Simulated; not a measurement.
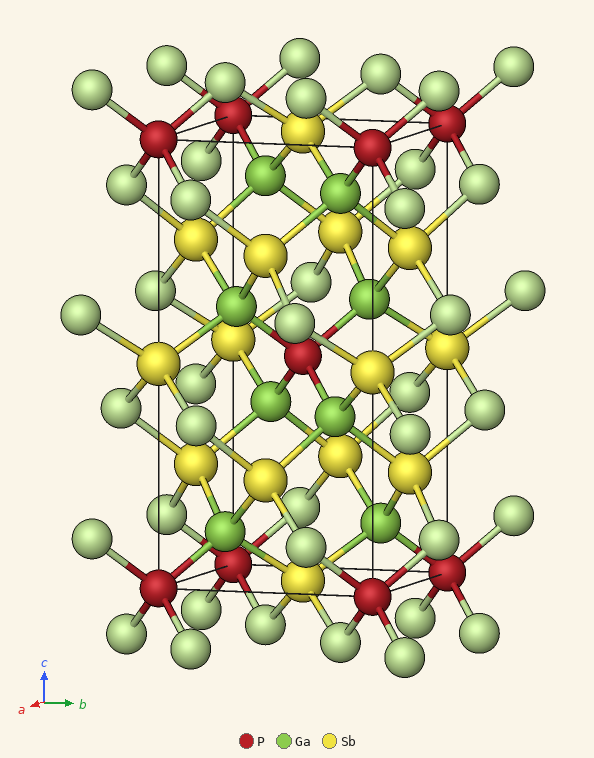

Ball-and-stick drawing of the structure, looking slightly off an axis. The lines enclose the conventional unit cell; boundary atoms appear with their images. Atoms just outside the outline that bond to atoms inside are added, in fainter colours.

Ga4Sb3P, space group I-42m (No. 121), a = 5.962 Å, b = 5.962 Å, c = 11.890 Å, α = 90.00°, β = 90.00°, γ = 90.00°. Its origin is a structure type filled with these elements by a generator (whether the compound takes this form wasn't checked). Earlier steps of the study may have refined or changed the cell and positions. The program was used for an electronic-structure calculation on it.

This one geometry was computed with an electronic-structure code (DFT, plane waves, PAW) at five levels of theory: HSE06, PBE0, r2SCAN, PBE and PBE with spin-orbit coupling. It was relaxed beforehand with r2SCAN.

Q: Which level gives the highest pressure at this volume, and what does that say about its equilibrium volume?

A: Highest: PBE (2.0 GPa) and PBE with spin-orbit coupling (2.0 GPa), which points to the largest equilibrium volume. Lowest, with the smallest volume: HSE06 (0.2 GPa), PBE0 (0.0 GPa) and r2SCAN (0.0 GPa). Levels within 0.5 GPa of each other can't be told apart.

Q: How does the band gap change with the level of theory?

A: PBE with spin-orbit coupling: a gap of 0.10 eV, direct; PBE: a gap of 0.28 eV, direct; r2SCAN: a gap of 0.70 eV, direct; HSE06: a gap of 1.05 eV, direct; PBE0: a gap of 1.61 eV, direct.

Q: Collect the results in a table.

A:
| level | cutoff (eV) | k-mesh of the run's cell | gap (eV) | pressure (GPa) |
| --- | --- | --- | --- | --- |
| HSE06 | 420 | 4×4×4 | 1.05 | 0.2 |
| PBE0 | 420 | 4×4×4 | 1.61 | 0.0 |
| r2SCAN | 500 | 6×6×6 | 0.70 | 0.0 |
| PBE | 420 | 6×6×6 | 0.28 | 2.0 |
| PBE with spin-orbit coupling | 420 | 6×6×6 | 0.10 | 2.0 |

Gaps are taken on the k-mesh, the band path or extra points of each run.

Cost: 5 timed runs behind this (inputs of 8 atoms) took 23 s to 2.4 min of wall time each (median 33 s), on 2 threads of AMD EPYC 7R13 (Zen 3), plus one NVIDIA H100 GPU for 3 of the runs. Among them: r2SCAN single point, 32 s on 2 threads; PBE band structure, 33 s on 2 threads; PBE0 single point, 96 s on one NVIDIA H100 GPU, with 2 threads; HSE06 single point, 2.4 min on one NVIDIA H100 GPU, with 2 threads. Each time covers all that its run computed. The hosts were shared, so the times are rough. The program was a development build.
